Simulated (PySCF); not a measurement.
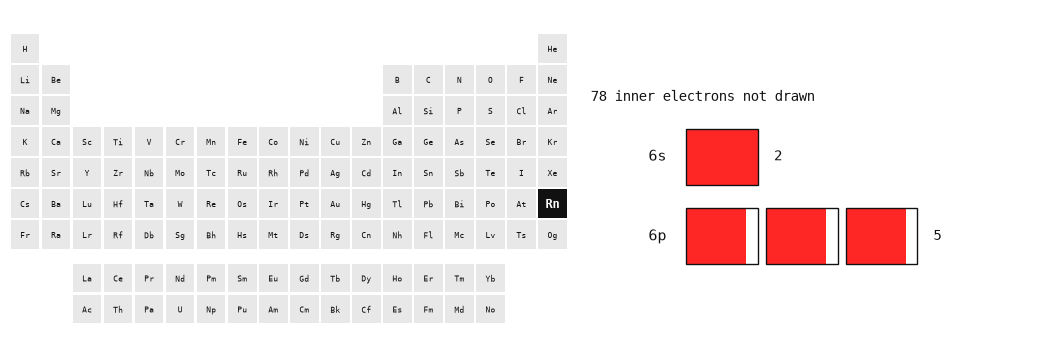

*Left, the place of radon in the periodic table; right, the outer shells of the nominal configuration: a box for each of the 2l + 1 orbitals, shaded by the share of the shell that is filled, with the electron count at the right.*

**Atomic calculation for Rn⁺**

System: Rn⁺, configuration 1s2 2s2 2p6 3s2 3p6 3d10 4s2 4p6 4d10 4f14 5s2 5p6 5d10 6s2 6p5, multiplicity 2.
Method: unrestricted PW91, x2c-QZVPPall, spin-free X2C-1e, Gaussian nucleus (PySCF).

### Input file
```python
from pyscf import gto, scf, dft, mp, cc
import basis_set_exchange as bse
mol = gto.M(atom="Rn 0 0 0", charge=1, spin=1, symmetry="D2h",
            basis=gto.basis.parse(bse.get_basis("x2c-QZVPPall", elements=["Rn"], fmt="nwchem")),
            nucmod="G")
mf = dft.UKS(mol, xc="PW91,PW91").sfx2c1e()
mf.irrep_nelec = {'Ag': (12, 12), 'B1g': (3, 3), 'B2g': (3, 3), 'B3g': (3, 3), 'Au': (1, 1), 'B1u': (7, 7), 'B2u': (7, 7), 'B3u': (7, 6)}
mf.kernel()
```

The script is an equivalent of what the driver set up; the driver started from orbitals of its own, so the log can be shorter than this script's would be, and it computed the properties (radii, ⟨L²⟩, response) afterwards. It held the occupations shell by shell, which the script's counts by irreducible representation don't always enforce.

### The program's output (extracts)
```
damping factor = 0
level_shift factor = 0
DIIS = <class 'pyscf.scf.diis.CDIIS'>
diis_start_cycle = 1
diis_space = 10
diis_damp = 0
SCF conv_tol = 1e-09
SCF conv_tol_grad = None
number electrons alpha = 43  beta = 42
XC functionals = PW91,PW91
    J. P. Perdew. In P. Ziesche and H. Eschrig, editors, Proceedings of the 75. WE-Heraeus-Seminar and 21st Annual International Symposium on Electronic Structure of Solids, 11. Berlin, 1991. Akademie Verlag.
    J. P. Perdew, J. A. Chevary, S. H. Vosko, K. A. Jackson, M. R. Pederson, D. J. Singh, and C. Fiolhais.,  Phys. Rev. B 46, 6671 (1992)
    J. P. Perdew, J. A. Chevary, S. H. Vosko, K. A. Jackson, M. R. Pederson, D. J. Singh, and C. Fiolhais.,  Phys. Rev. B 48, 4978 (1993)
    J. P. Perdew. In P. Ziesche and H. Eschrig, editors, Proceedings of the 75. WE-Heraeus-Seminar and 21st Annual International Symposium on Electronic Structure of Solids, 11. Berlin, 1991. Akademie Verlag.
    J. P. Perdew, J. A. Chevary, S. H. Vosko, K. A. Jackson, M. R. Pederson, D. J. Singh, and C. Fiolhais.,  Phys. Rev. B 46, 6671 (1992)
    J. P. Perdew, J. A. Chevary, S. H. Vosko, K. A. Jackson, M. R. Pederson, D. J. Singh, and C. Fiolhais.,  Phys. Rev. B 48, 4978 (1993)
cycle= 1 E= -23564.6889235467  delta_E= -0.0572  |g|= 0.109  |ddm|= 0.792
cycle= 2 E= -23564.6893973848  delta_E= -0.000474  |g|= 0.0763  |ddm|= 0.135
cycle= 3 E= -23564.6895738313  delta_E= -0.000176  |g|= 0.00713  |ddm|= 0.0512
cycle= 4 E= -23564.689577006  delta_E= -3.17e-06  |g|= 0.00318  |ddm|= 0.0109
cycle= 5 E= -23564.6895783697  delta_E= -1.36e-06  |g|= 0.000261  |ddm|= 0.00442
cycle= 6 E= -23564.6895783791  delta_E= -9.4e-09  |g|= 1.88e-05  |ddm|= 0.000316
cycle= 7 E= -23564.6895783792  delta_E= -1.75e-10  |g|= 2.78e-06  |ddm|= 2.55e-05
converged SCF energy = -23564.6895783792  <S^2> = 0.75239507  2S+1 = 2.0023936
```

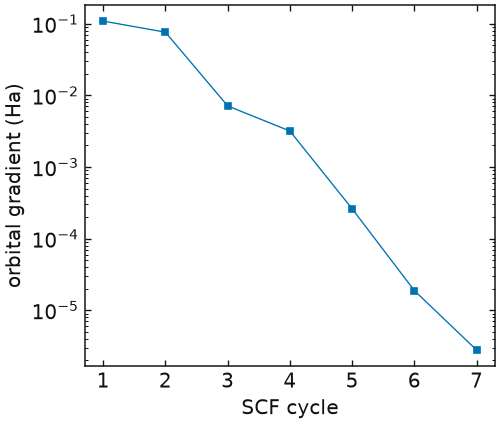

*Convergence: orbital gradient against the SCF cycle.*

The residual falls at every step. It goes from 0.11 to 2.8×10⁻⁶ in 7 steps.

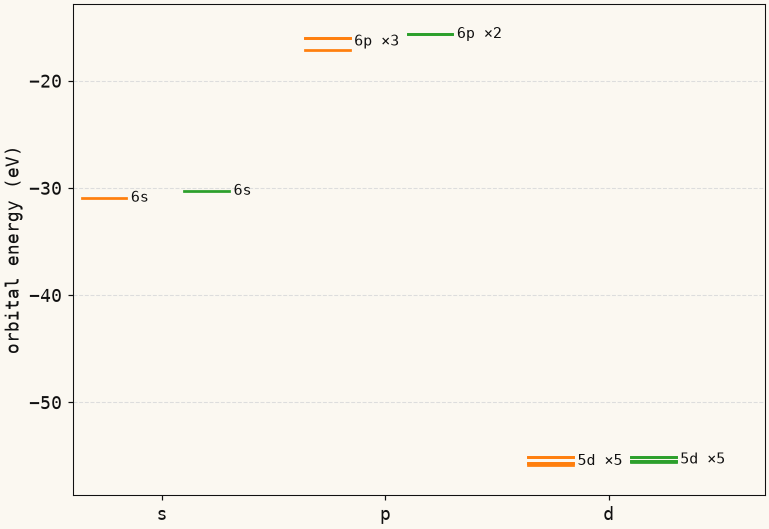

*Orbital energies of the mean field, from the top down to −55.9 eV, by angular momentum, α spin at the left of each column and β at the right; ×n counts the orbitals under one label.*

The highest filled orbital is 6p β at −15.7 eV, the lowest empty one p β at −15.6 eV.

### Summary

```
      quantity                      value
       outcome                  converged
  total energy        −23564.6896 hartree
          ⟨S²⟩                      0.752
          ⟨L²⟩                       2.02
SCF iterations                          7
      hardware  1 CPU thread, shared host
      CPU time     10 s (integrals apart)
```
